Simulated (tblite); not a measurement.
# C6H7FN2Si: the cost of one run

The runs use tblite 0.8.0 and PySCF 2.14.0, with density-fitted response routines of our own; the level of theory stands in each step. All values are computed, except where a source is named. Atoms count from 0, in the outputs and in this text.

## Step 1: Starting geometry

17 atoms, charge 0, multiplicity 1; geometry from: force field or distance geometry start.

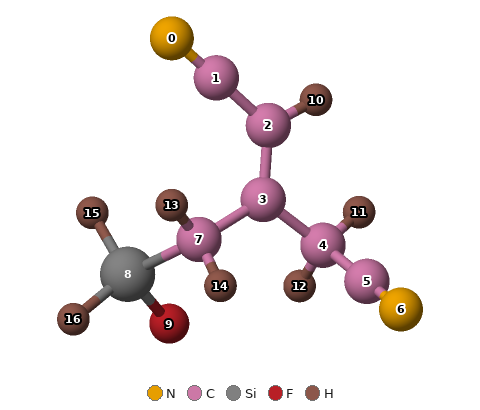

As it starts; nitrogen amber, carbon pink, silicon grey, fluorine red, hydrogen brown, atoms numbered.

## Step 2: Relaxing the molecule with GFN2-xTB

The job: settings as JSON, then the geometry in Å.

```
{"job": {"kind": "relax", "xc": "GFN2-xTB", "basis": "xTB"}, "charge": 0, "multiplicity": 1}
N      1.137300    -1.712700     3.053600
C      0.368700    -1.542100     2.180600
C     -0.526600    -1.343900     1.118200
C     -0.463600    -0.306900     0.229900
C     -1.488900    -0.198400    -0.876400
C     -2.446300     0.894200    -0.627500
N     -3.191700     1.757900    -0.420300
C      0.605200     0.788600     0.311800
Si     2.056000     0.617000    -0.882100
F      1.423900     0.495100    -2.354500
H     -1.323900    -2.087800     1.025600
H     -2.048900    -1.138500    -0.991200
H     -0.988100    -0.035300    -1.832000
H      1.015500     0.857100     1.317800
H      0.116000     1.762400     0.131100
H      2.819000    -0.613200    -0.580100
H      2.929500     1.818500    -0.814500
```

Launch:

```
$ OMP_NUM_THREADS=1 python probes_run.py task.json out
```

One launch serves the whole session: the jobs run in the order shown.

Q: Estimate the wall time and peak memory of this first job on 1 thread of Arm Neoverse N1, shared host.

About 1 s, with a peak of 0.18 GiB.
